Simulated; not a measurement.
# GeS (puckered monolayer (GeS type)): the G0W0 gap against the k mesh

Aim: the G0W0 gap of GeS (puckered monolayer (GeS type)) on a series of meshes, at fixed bands and cutoff.

Program: an electronic-structure code. Level of theory: G0W0 on LDA, plane waves, PAW. Results are calculated unless marked as measured.

**1. The starting structure**

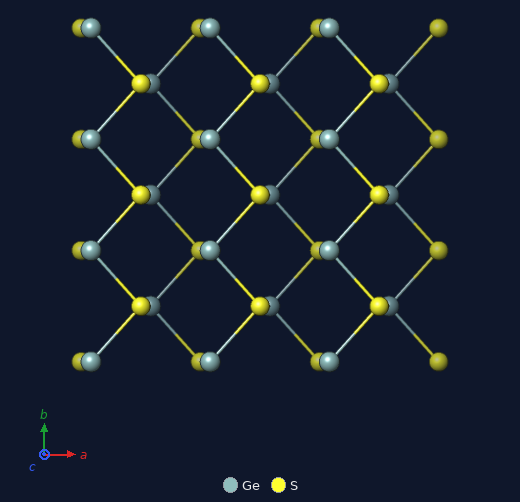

The cell as given, from above (germanium teal, sulfur yellow). 3×3×1 cells are drawn. Some periodic images of atoms are drawn too.

The cell holds 4 atoms: 2 Ge and 2 S. Its edges and angles: a = 3.970 Å, b = 3.705 Å, c = 28.000 Å, α = 90.0°, β = 90.0°, γ = 90.0°. Vacuum lies along c.

The structure was relaxed with LDA. The runs that relaxed it are not among those shown. The default PAW set here is soft_2. Its files were made with PBE. The Coulomb interaction is cut off across the vacuum.

**2. The 2×2×1 mesh**

Now the one-shot GW correction: screening in the RPA, then the self-energy of the levels asked for.

Contents of input.yaml:

```yaml
crystal:
  lattice:
    - [3.9697421728, 0.0, 0.0]
    - [0.0, 3.7053960299, 0.0]
    - [0.0, 0.0, 28.0]
  atoms:
    - { symbol: Ge, position: [0.0914255249, 0.0, 0.5428873897] }
    - { symbol: S, position: [0.5085744751, 0.5, 0.5407494263] }
    - { symbol: Ge, position: [0.5914255249, 0.5, 0.4571126103] }
    - { symbol: S, position: [0.0085744751, 0.0, 0.4592505737] }
  periodic: [true, true, false]
kpoints:
  mp_grid: { grid: [2, 2, 1] }
hamiltonian:
  xc: lda
scf:
  occupations: { method: fixed }
gw:
  n_empty_bands: 501
  ecut_chi: 66.0
  qp_bands: [v2, c2]
  qp_kpoints: band_edges
  screening: { model: contour_deformation }
```

Command:

```bash
> dft run input.yaml --threads 3 --pin off --max-ram 92160MiB --backend cuda --events-out ev --progress --plain --runs-dir out --devices 1 --max-vram 13GiB  # rebuilt from the run's record
```

Numbers of over 12 decimals in the logs are rounded to 6 here.

Log:

```text
GPUs: using 1 of 1 available (devices: 1).
Engine: dft, x86_64-unknown-linux-gnu
Pseudopotentials: kind: paw
Pseudopotential: Ge, paw, valence charge 14, recommended cutoff 420 eV (normal), Ge.paw
Pseudopotential: S, paw, valence charge 6, recommended cutoff 420 eV (normal), S.paw
Functional definition: SPW92
  exchange = slater_x
  correlation = pw_c
concurrent solve slots: 2 of 3 are kept, ahead of what memory takes: no pass of the eigensolver takes more rounds on 2
device memory: the entry about to start is reckoned to put 1.9 GiB on a device that reports 45.2 GiB free (of which the cap on the GPU budget leaves the run 13.0 GiB)
GPU FFT provider: cuFFT
GPU libraries: cuBLAS 13.8.2, cuFFT 12.4.0, cuSOLVER 12.3.4
Crystal: 4 atoms, lattice volume = 411.865 Å³
Basis set: ecut = 420 eV, 8021 PW (Γ)
Bands: 24, of which v1, the nominal top of the filled ones, is band 20 counted from 1 (19 counted from 0)
Symmetry: 4 space group operations
Space group: Pmn21 (ITA 31), of the structure as read, at distance tolerance 7.4e-5 Å
k-points: 4
Non-local potential: Ge, projectors of the file, l = 0: 2, l = 1: 2, l = 2: 3, l = 3: 1
Non-local potential: S, projectors of the file, l = 0: 2, l = 1: 2, l = 2: 2
PAW form: soft (Blöchl's): semilocal exchange-correlation on the pseudo side does not see the compensation charge
PAW frozen core: Ge, regenerated for the run's functional, and the local potential with it (the file was generated under x = pbe(κ = 0.804, μ = 0.219515), c = pbe(β = 0.066725))
PAW frozen core: S, regenerated for the run's functional, and the local potential with it (the file was generated under x = pbe(κ = 0.804, μ = 0.219515), c = pbe(β = 0.066725))
PAW one-centre angular grid: Ge, 590 points (default); XC on 64 Gauss nodes
PAW one-centre angular grid: S, 110 points (default); XC on 64 Gauss nodes
Initial density: superposition of atomic densities (neutral atoms: chi_scale 0, normalization atom), corrected by the library's trained network
Initial wavefunctions: pseudopotential atomic-orbital guess
GPU buffer pool allocated for 129600 grid points (all kernels)
GPU transforms: local potential and band sums: pruned to the plane-wave sphere, on 27×25×192
Functional: x = slater, c = lda
SCF iter   1: F=—  HF=-10170.587920 eV  |F-HF|=—  |Δ(HF+E_count)|=         —  Δρ=3.59e-3  dr2=1.81e-1  ethr=1.77e-3  ⟨swp⟩=7.2  Hψ=457  notcnv=0  defer=7
preconditioner: auto → Resta (q_TF=auto, 1.850 Å⁻¹)  ε∞=1.9  [insulator: Δε(μ)=1.960 eV  Ē_g=8.793 eV  n_scr=48 (ndim 8)  ℏωp=8.2 eV  f_vac=0.764  ε∞_Penn≈1.9  vacuum switching on, ρ_ref=5.6e-3 e/Å³]
SCF iter   2: F=—  HF=-10170.538401 eV  |F-HF|=—  |Δ(HF+E_count)|=   4.95e-2  Δρ=1.27e-3  dr2=6.02e-3  ethr=4.53e-4  ⟨swp⟩=3.5  Hψ=191  notcnv=0  defer=8
SCF iter   3: F=—  HF=-10170.537389 eV  |F-HF|=—  |Δ(HF+E_count)|=   1.01e-3  Δρ=6.02e-4  dr2=1.37e-3  ethr=1.50e-5  ⟨swp⟩=3.8  Hψ=250  notcnv=0  defer=8
SCF iter   4: F=—  HF=-10170.537553 eV  |F-HF|=—  |Δ(HF+E_count)|=   1.64e-4  Δρ=2.96e-4  dr2=3.27e-4  ethr=3.44e-6  ⟨swp⟩=3.0  Hψ=185  notcnv=0  defer=8
SCF iter   5: F=—  HF=-10170.537525 eV  |F-HF|=—  |Δ(HF+E_count)|=   2.80e-5  Δρ=7.05e-5  dr2=2.33e-5  ethr=8.16e-7  ⟨swp⟩=2.2  Hψ=180  notcnv=0  defer=8
SCF iter   6: F=—  HF=-10170.537536 eV  |F-HF|=—  |Δ(HF+E_count)|=   1.14e-5  Δρ=2.18e-5  dr2=2.26e-6  ethr=5.82e-8  ⟨swp⟩=3.0  Hψ=161  notcnv=0  defer=8
SCF iter   7: F=—  HF=-10170.537541 eV  |F-HF|=—  |Δ(HF+E_count)|=   4.24e-6  Δρ=7.31e-6  dr2=3.23e-7  ethr=5.65e-9  ⟨swp⟩=3.5  Hψ=206  notcnv=0  defer=8
SCF iter   8: F=-10170.537541 eV  HF=-10170.537541 eV  |F-HF|=7.27e-9  |Δ(HF+E_count)|=   1.13e-7  Δρ=1.99e-6  dr2=1.99e-8  ethr=2.50e-10  ⟨swp⟩=11.8  Hψ=452  notcnv=0
SCF 1 converged in 8 iterations: F = -10170.537541 eV  dr2 = 1.99e-8
[...]
concurrent solve slots: 2 of 3 are kept, ahead of what memory takes: no pass of the eigensolver takes more rounds on 2
device memory: the entry about to start is reckoned to put 2.4 GiB on a device that reports 45.1 GiB free (of which the cap on the GPU budget leaves the run 13.0 GiB)
NSCF: frozen V_eff on 4 k-points
[...]
concurrent solve slots: 2 of 3 are kept, ahead of what memory takes: no pass of the eigensolver takes more rounds on 2
device memory: the entry about to start is reckoned to put 4.0 GiB on a device that reports 45.1 GiB free (of which the cap on the GPU budget leaves the run 13.0 GiB)
NSCF: frozen V_eff on 4 k-points
G₀W₀ screening: q 1/4
[... further progress lines ...]
SCF converged after 8 iterations
Free energy (F): -10170.537541 eV
Harris-Foulkes:  -10170.537541 eV  (|F-HF|=7.27e-9)
Internal energy: -10170.537541 eV  (E = F + TS)
E sigma→0 (E₀):  -10170.537541 eV
Fermi energy:    -5.120085 eV
--- Per-component energies (eV) ---
  E_band       = -797.572807
  E_kinetic    = 435.633098
  E_local      = -59556.907269  (includes V_loc(G=0)·N_el)
  E_nonlocal   = 894.111188
  E_hartree    = 29180.560178
  E_xc         = -342.426911
  E_vxc        = -304.728247  (∫ρ·V_xc dr)
  E_paw        = -5010.439671  (= ΣΔE_a)
  E_vpaw       = -626.787204  (= ΣTr[D̂ρ^β])
  E_aug_tail   = 0.000589  (compensation charges beyond the density's cutoff)
  E_ewald      = 24224.808209
  E_core_change = 4.123048  (= ΣΔE_core)
  E_smearing   = -0.000000  (= −TS)
  E_closure    = 0.000000  (closes the sum)
  Σ components = -10170.537541   (vs F -10170.537541, Δ=0.00e0)
--- Band table (eV) ---
  k-point 0: bands = [... 16 lower, -8.4743, -6.9639, -6.8879, -5.2322, -3.2970, -1.9694 (-1.9694°), -0.8617, -0.5674]
  k-point 1: bands = [... 16 lower, -7.2009, -7.2009, -5.5679, -5.5679, -3.0451, -3.0451, -2.6416, -2.6416]
  k-point 2: bands = [... 16 lower, -7.0611, -7.0611, -5.1201, -5.1201, -2.8035, -2.8035, -2.2285, -2.2285]
  k-point 3: bands = [... 16 lower, -9.0014, -9.0014, -6.7419, -6.7419, -1.2018, -1.2018, 0.5972, 0.5972]
  ° read free of the cell's end (the report's vacuum.weakly_bound_levels)
--- G₀W₀: contour deformation, 6 samples at zero and on the imaginary axis and 1 off it, 4 q-points, 501 empty bands' worth ---
  eigenvalues of the whole cell's RPA ε∞ on this k-mesh (on a slab, of 1 + 4πα/V) = 1.1674, 3.9757, 4.0914; static W/v taken at q = 0 is 0.445559
  bands read: the sum over 521 bands ends inside a degenerate multiplet in 3 slots, whose members it reads at an even weight; the widest, k=1: bands 521 to 522 (counted from 1) at 1/2 each
  gw.qp_kpoints: band_edges: 4 of 4 stored k-points solved, in 1 pass; an edge of the gap read off the rows below is read off those points alone
    ik  band        ε_KS         Σx   Σc(E_QP)       V_xc       Z   E_QP_lin       E_QP  E_QP is
     0    19     -6.8879   -17.9920     2.6303   -15.2375  0.6983    -7.0126    -7.0121  root
     0    20     -5.2322   -17.2034     1.7606   -15.5131  0.7142    -5.1621    -5.1620  root
     0    21     -3.2970    -6.4641    -3.2535    -9.9292  0.7522    -3.0843    -3.0855  root
     0    22     -1.9694    -6.4499    -4.4479   -11.3515  0.7214    -1.5076    -1.5157  root
     1    19     -5.5679   -15.4834     1.3726   -14.1686  0.7126    -5.5101    -5.5100  root
     1    20     -5.5679   -15.4834     1.3726   -14.1686  0.7126    -5.5101    -5.5100  root
     1    21     -3.0451    -9.1136    -3.7812   -13.3802  0.7239    -2.5530    -2.5597  root
     1    22     -3.0451    -9.1136    -3.7812   -13.3802  0.7239    -2.5530    -2.5597  root
     2    19     -5.1201   -15.6553     1.1336   -14.6754  0.7159    -4.9669    -4.9664  root
     2    20     -5.1201   -15.6553     1.1336   -14.6754  0.7159    -4.9669    -4.9664  root
     2    21     -2.8035    -9.8809    -3.6886   -14.0497  0.7183    -2.3166    -2.3233  root
     2    22     -2.8035    -9.8809    -3.6886   -14.0497  0.7183    -2.3166    -2.3233  root
     3    19     -6.7419   -16.4849     2.1856   -14.2627  0.6852    -6.7785    -6.7784  root
     3    20     -6.7419   -16.4849     2.1856   -14.2627  0.6852    -6.7785    -6.7784  root
     3    21     -1.2018    -7.4518    -4.0571   -11.9360  0.7243    -0.7718    -0.7746  root
     3    22     -1.2018    -7.4518    -4.0571   -11.9360  0.7243    -0.7718    -0.7746  root
```

The job ended after 13 s (1 × NVIDIA H100 80GB HBM3 (shared by 6 runs) with 3 threads of AMD EPYC 7R13 (Zen 3), shared host; peak memory 1.8 GiB).

In the SCF lines HF is the Harris–Foulkes energy and dr2 the Hartree energy of the density residual, in eV; the loop may stop once dr2 is under the threshold and the program's other checks hold. Hψ counts applications of the Hamiltonian.

This step gave:

```yaml
bands_summed: 521
plane_waves_in_the_screening_matrix: 533
q_points_in_the_mesh: 4
g0w0_gap_on_the_mesh: 1.881 eV
k_of_the_valence_top: -0.5, 0, 0
k_of_the_conduction_bottom: 0, 0, 0
starting_gap_on_the_mesh: 1.823 eV
z_at_the_valence_top: 0.7159
z_at_the_conduction_bottom: 0.7522
least_direct_g0w0_gap_on_the_computed_points: 2.076 eV
```

The gap on the mesh goes from 1.82 eV to 1.88 eV, a correction of +0.06 eV. Between the two edge states, bare exchange in place of the xc potential would open the gap by 4.45 eV, and correlation takes back 4.39 eV.

**3. The 4×4×1 mesh**

A second mesh at equal bands and cutoff isolates the sampling error.

Changes to input.yaml since step 2:

```diff
@@ -12,3 +12,3 @@
 kpoints:
-  mp_grid: { grid: [2, 2, 1] }
+  mp_grid: { grid: [4, 4, 1] }
 hamiltonian:
```

Log:

```text
GPUs: using 1 of 1 available (devices: 1).
[...]
GPU FFT provider: cuFFT
GPU libraries: cuBLAS 13.8.2, cuFFT 12.4.0, cuSOLVER 12.3.4
Crystal: 4 atoms, lattice volume = 411.865 Å³
Basis set: ecut = 420 eV, 8021 PW (Γ)
Bands: 24, of which v1, the nominal top of the filled ones, is band 20 counted from 1 (19 counted from 0)
[... 1 set-up line as in the run before ...]
[...]
k-points: 9 of 16 (time reversal used)
[...]
GPU buffer pool allocated for 129600 grid points (all kernels)
[...]
SCF iter   1: F=—  HF=-10171.294518 eV  |F-HF|=—  |Δ(HF+E_count)|=         —  Δρ=2.98e-3  dr2=7.31e-2  ethr=1.77e-3  ⟨swp⟩=6.3  Hψ=1026  notcnv=0  defer=12
[...]
SCF iter   8: F=-10171.272695 eV  HF=-10171.272695 eV  |F-HF|=3.48e-9  |Δ(HF+E_count)|=   1.17e-7  Δρ=1.02e-6  dr2=5.13e-9  ethr=2.50e-10  ⟨swp⟩=11.1  Hψ=946  notcnv=0
SCF 1 converged in 8 iterations: F = -10171.272695 eV  dr2 = 5.13e-9
[...]
0    19     -6.9628   -17.8021     2.2755   -15.2712  0.7010    -7.2202    -7.2183  root
     0    20     -5.2862   -17.3291     1.5922   -15.5430  0.7163    -5.4811    -5.4800  root
     0    21     -3.3017    -6.2103    -3.1991    -9.9660  0.7534    -2.7355    -2.7451  root
     0    22     -2.0482    -6.7541    -3.9830   -11.3520  0.7425    -1.4205    -1.4333  root
     1    19     -5.7481   -16.3656     1.2042   -15.0064  0.7198    -5.9038    -5.9031  root
     1    20     -5.6145   -16.8324     1.5815   -15.0172  0.7137    -5.8500    -5.8483  root
     1    21     -2.9634    -6.1180    -3.4161   -10.1466  0.7505    -2.3386    -2.3510  root
     1    22     -2.5329    -8.8945    -3.6864   -13.3593  0.7353    -1.7344    -1.7546  root
[...]
6    19     -5.1878   -15.2519     0.5344   -14.6553  0.7289    -5.2500    -5.2499  root
     6    20     -5.1878   -15.2519     0.5344   -14.6553  0.7289    -5.2500    -5.2499  root
     6    21     -2.8270   -10.2064    -3.1513   -14.0715  0.7348    -2.0977    -2.1131  root
     6    22     -2.8270   -10.2064    -3.1513   -14.0715  0.7348    -2.0977    -2.1131  root
[key lines of the parts left out:]
SCF converged after 8 iterations
Free energy (F): -10171.272695 eV
Fermi energy:    -5.187775 eV
```

It took 41 s on 1 × NVIDIA H100 80GB HBM3 (shared by 6 runs) with 3 threads; peak memory 2.2 GiB; 72 s of CPU time.

This step gave:

* bands summed: 521
* plane waves in the screening matrix: 533
* q-points in the mesh: 16
* G0W0 gap on the mesh: 2.505 eV
* k of the valence top: -0.5, 0, 0
* k of the conduction bottom: 0, 0, 0
* starting gap on the mesh: 1.886 eV
* Z at the valence top: 0.7289
* Z at the conduction bottom: 0.7534
* least direct G0W0 gap on the computed points: 2.735 eV

Against the run with 2×2×1 mesh, 501 empty bands, screening to 66 eV, the gap moves by +0.62 eV, while the start moved by +0.06 eV.

**4. The 6×6×1 mesh**

Changes to input.yaml since step 3:

```diff
@@ -12,3 +12,3 @@
 kpoints:
-  mp_grid: { grid: [4, 4, 1] }
+  mp_grid: { grid: [6, 6, 1] }
 hamiltonian:
```

Log:

```text
GPUs: using 1 of 1 available (devices: 1).
[...]
GPU FFT provider: cuFFT
GPU libraries: cuBLAS 13.8.2, cuFFT 12.4.0, cuSOLVER 12.3.4
Crystal: 4 atoms, lattice volume = 411.865 Å³
Basis set: ecut = 420 eV, 8021 PW (Γ)
Bands: 24, of which v1, the nominal top of the filled ones, is band 20 counted from 1 (19 counted from 0)
[... 1 set-up line as in the run before ...]
[...]
k-points: 16 of 36 (time reversal used)
[...]
1    22     -1.7076    -8.9363    -4.0575   -13.7761  0.7189    -0.8992    -0.9253  root
[...]
12    19     -5.1927   -15.1189     0.4341   -14.6482  0.7290    -5.2293    -5.2293  root
    12    20     -5.1927   -15.1189     0.4341   -14.6482  0.7290    -5.2293    -5.2293  root
    12    21     -2.8320   -10.2944    -3.0851   -14.0746  0.7352    -2.1220    -2.1368  root
    12    22     -2.8320   -10.2944    -3.0851   -14.0746  0.7352    -2.1220    -2.1368  root
[key lines of the parts left out:]
SCF converged after 8 iterations
Free energy (F): -10171.227277 eV
Fermi energy:    -4.816026 eV
```

Wall time 83 s (1 × NVIDIA H100 80GB HBM3 (shared by 6 runs) with 3 threads); peak memory 3 GiB.

Numbers from this step:

```
bands summed                                 : 521
plane waves in the screening matrix          : 533
G0W0 gap on the mesh                         : 2.081 eV
k of the valence top                         : 0.3333, 0, 0
k of the conduction bottom                   : 0, 0, 0
starting gap on the mesh                     : 1.510 eV
least direct G0W0 gap on the computed points : 2.409 eV
```

Against the run with 4×4×1 mesh, 501 empty bands, screening to 66 eV, the gap moves by −0.42 eV, while the start moved by −0.38 eV. A band edge is found at another k point on this mesh.

**5. The 8×8×1 mesh**

Changes to input.yaml since step 4:

```diff
@@ -12,3 +12,3 @@
 kpoints:
-  mp_grid: { grid: [6, 6, 1] }
+  mp_grid: { grid: [8, 8, 1] }
 hamiltonian:
```

Log:

```text
GPUs: using 1 of 1 available (devices: 1).
[...]
GPU FFT provider: cuFFT
GPU libraries: cuBLAS 13.8.2, cuFFT 12.4.0, cuSOLVER 12.3.4
Crystal: 4 atoms, lattice volume = 411.865 Å³
Basis set: ecut = 420 eV, 8021 PW (Γ)
Bands: 24, of which v1, the nominal top of the filled ones, is band 20 counted from 1 (19 counted from 0)
[... 1 set-up line as in the run before ...]
[...]
k-points: 25 of 64 (time reversal used)
[...]
1    22     -1.5262    -7.3952    -4.1426   -12.1824  0.7274    -0.8634    -0.8816  root
[...]
20    19     -5.1920   -15.1089     0.4314   -14.6481  0.7264    -5.2215    -5.2215  root
    20    20     -5.1920   -15.1089     0.4314   -14.6481  0.7264    -5.2215    -5.2215  root
    20    21     -2.8319   -10.2885    -3.0996   -14.0736  0.7326    -2.1289    -2.1463  root
    20    22     -2.8319   -10.2885    -3.0996   -14.0736  0.7326    -2.1289    -2.1463  root
[key lines of the parts left out:]
SCF converged after 7 iterations
Free energy (F): -10171.221515 eV
Fermi energy:    -4.672822 eV
```

Elapsed: 2.8 min, on 1 × NVIDIA H100 80GB HBM3 (shared by 6 runs) with 3 threads; peak memory 3.8 GiB; 5.3 min of CPU time.

Numbers from this step:

* bands summed: 521
* plane waves in the screening matrix: 533
* G0W0 gap on the mesh: 1.877 eV
* k of the valence top: 0.375, 0, 0
* k of the conduction bottom: 0, 0.375, 0
* starting gap on the mesh: 1.207 eV
* least direct G0W0 gap on the computed points: 2.043 eV

Against the run with 6×6×1 mesh, 501 empty bands, screening to 66 eV, the gap moves by −0.20 eV, while the start moved by −0.30 eV. A band edge is found at another k point on this mesh.

**6. The meshes together**

Times are wall times on 1 × NVIDIA H100 80GB HBM3 (shared by 6 runs) with 3 threads of AMD EPYC 7R13 (Zen 3), shared host, good to a factor of about two.

```tsv
mesh	points	irreducible	start (eV)	G0W0 (eV)	shift (eV)	mean of 1 + 4πα/V (set by the cell height)	time
2×2×1	4	4	1.823	1.881	+0.058	3.08	13 s
4×4×1	16	9	1.886	2.505	+0.619	2.72	41 s
6×6×1	36	16	1.510	2.081	+0.571	3.12	83 s
8×8×1	64	25	1.207	1.877	+0.671	3.33	2.8 min
```

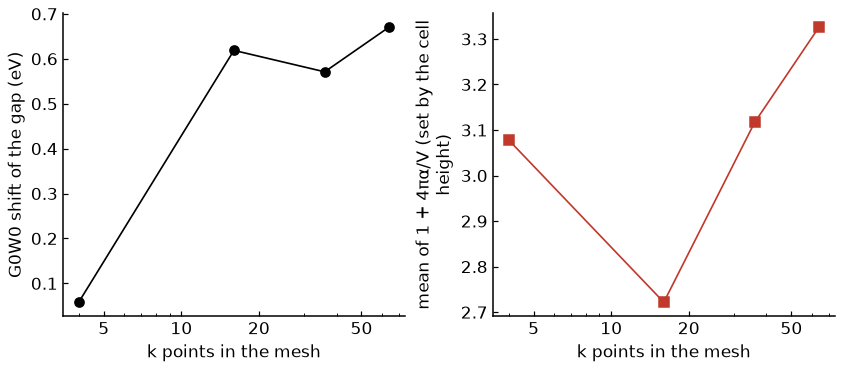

Shift and screening against the mesh.

**7. Outcome**

```
2×2×1    : 1.881 eV (shift +0.058)
4×4×1    : 2.505 eV (shift +0.619)
6×6×1    : 2.081 eV (shift +0.571)
8×8×1    : 1.877 eV (shift +0.671)
settings : LDA start, 501 empty bands, 66 eV
```

What this shows: The shift is +0.06 eV on 2×2×1 and +0.67 eV on 8×8×1. On 8×8×1 the edges lie at (0.375, 0.000, 0.000) and (0.000, 0.375, 0.000), on 6×6×1 at (0.333, 0.000, 0.000) and Γ, so these two shifts belong to different pairs of states. The mean of 1 + 4πα/V (set by the cell height) ranges from 2.72 to 3.33 and ends at 3.33. The starting gap changes too, by 0.68 eV, since the meshes hold different points and converge the density differently. From 4 to 64 points the time grows 13-fold. Bands and cutoff are modest here, so the values stand off the basis limit. The mesh in the plane is coarse for a sheet; gap and any exciton binding can still move on denser ones. The many-body steps are scalar-relativistic: spin-orbit coupling is not in them.

[Paths, hosts, dates, memory and timing lines, banners, echoed tables and standing remarks are left out of the program output.]

[Logs are printed without paths, hosts, clocks, repeated set-up lines and the standing remarks that a program may print on its own settings, such as how far it seeks lower states.]

[Runs of the session that timed out or met a known fault of the program may be left out.]

[Cells called generated may have been cut or substituted from an entry of the Crystallography Open Database or the Materials Project.]

[Hosts, paths, dates, database ids (printed as entryN), source tags and the programs' standing remarks are cut or masked in the printed files.]
